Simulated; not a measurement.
## Electronic structure of GeSe (slab) in real space

```cif
data_structure
_symmetry_space_group_name_H-M 'P 1'
_symmetry_Int_Tables_number 1
_cell_length_a 3.8300
_cell_length_b 4.3800
_cell_length_c 18.7838
_cell_angle_alpha 90.000
_cell_angle_beta 90.000
_cell_angle_gamma 90.000
_cell_volume 315.11
loop_
_atom_site_label
_atom_site_type_symbol
_atom_site_fract_x
_atom_site_fract_y
_atom_site_fract_z
_atom_site_occupancy
Ge1 Ge 0.75000 0.90190 0.43430 1
Se1 Se 0.25000 0.49510 0.43204 1
Se2 Se 0.75000 0.99510 0.56796 1
Ge2 Ge 0.25000 0.40190 0.56570 1
```

Computed with an electronic-structure code, DFT r2SCAN, scalar-relativistic, plane waves, PAW.

The density is the valence pseudo-density of a PAW calculation; it isn't the true density close to the nuclei.

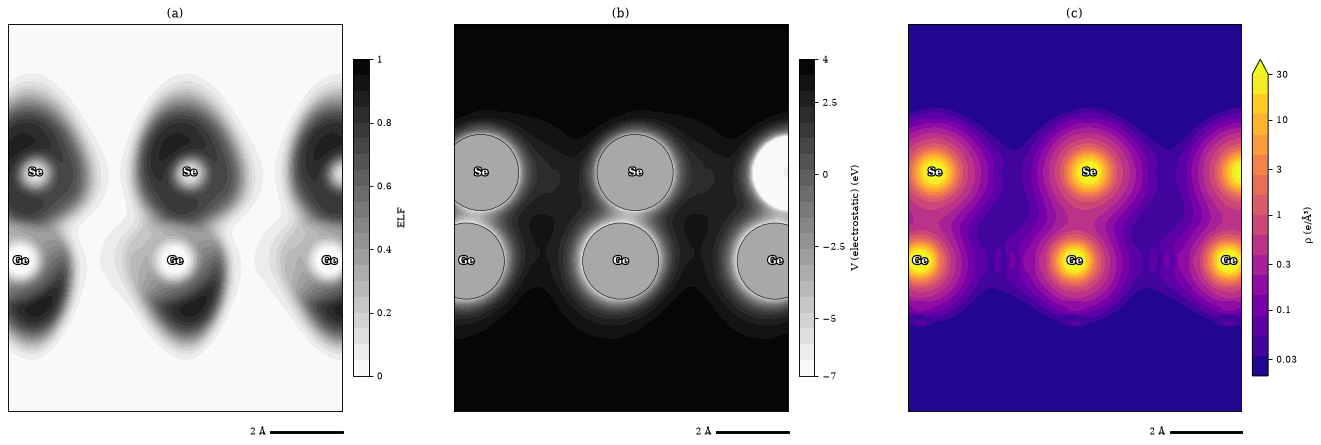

Figure 1. (a) electron localisation function; (b) electrostatic potential (local pseudopotential plus Hartree) felt by an electron; (c) valence charge density (pseudo) on the (100) plane of the calculation cell, a cut from vacuum to vacuum. Grey discs cover the atomic cores in the potential map.

Read the bonding off the picture.

Atoms in the plane: Ge and Se. Ge–Se (2.54 Å): ρ at the midpoint is about 0.47 e/Å³; the ELF is about 0.70 at the midpoint. The density dies away to nearly zero in the vacuum. The ELF also peaks beside Ge and Se, away from the bonds: lone-pair regions. Outside the cores the potential energy rises away from the atoms and is highest in the vacuum; its zero is arbitrary.

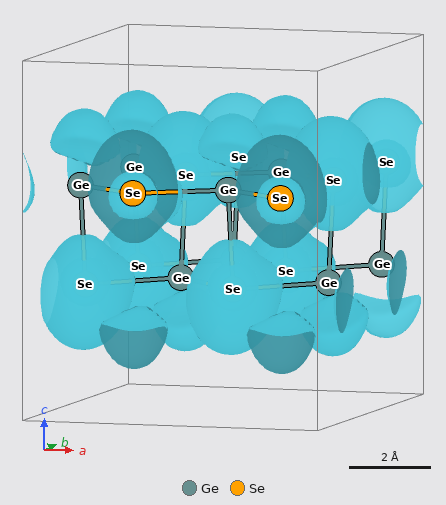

Figure 2. Isosurface of the electron localisation function at 0.7 (cyan), seen slightly off an axis. Core shells and regions of very low density are left out. Sticks mark near contacts.

What do the ELF domains correspond to?

At this value the surface marks out two regions on Se in which the atom's valence shell and bonds are merged and two lobes on Ge, pointing away from the bonds (lone pairs), counted in one cell of 4 atoms. Counts are for one cell; the picture repeats the cell along the surface. Along the contacts the grid gives the following. Ge–Se (2.62 Å): the ELF is about 0.65 at the midpoint.

Metal or insulator at this level of theory?

It is gapped, with a Kohn–Sham gap of 1.1 eV on the k-point mesh (the band edges may lie off the mesh, which would make the gap smaller).

The r2SCAN single point behind this (4 atoms in its input) took 64 s of wall time on 2 threads of Arm Neoverse V1, with a peak memory of 1.2 GiB. Launch command: `dft run input.yaml --threads 2 --pin off --max-ram 6144MiB --backend cpu --events-out ev --progress --plain --runs-dir out`. The host was shared, and the program was a development build.
